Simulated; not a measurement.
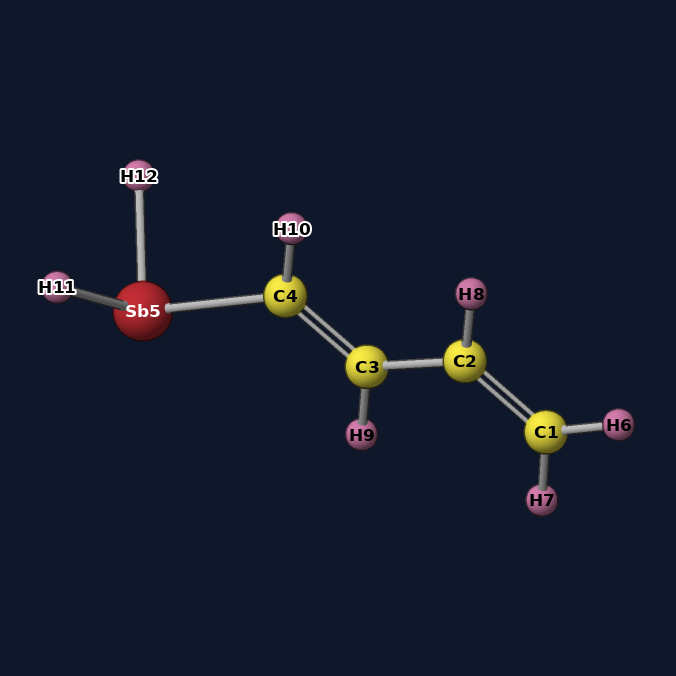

The questions are on Mulliken charges. The computed structure is the end point of a PBE-D4/def2-SVP optimisation. No frequency run is at hand to confirm it as a minimum. Method: RKS PBE-D4/def2-SVP, core potentials on Sb.

Question: Which atom carries the highest charge (most positive or least negative)?

Answer: Sb5 (0.24 e).

Question: And the lowest?

Answer: C4 (−0.20 e).

List the Mulliken charges.

```csv
atom,value (e)
C1,−0.05
C2,−0.02
C3,0.02
C4,−0.20
Sb5,0.24
H6,0.04
H7,0.03
H8,0.01
H9,0.01
H10,0.04
H11,−0.06
H12,−0.06
```

Mulliken values depend strongly on the basis set and can even reverse the polarity of a bond.

Timing: the run behind this (12 atoms in its input) took 26 s (wall time) on 4 threads (processor not recorded). The program was a development build.
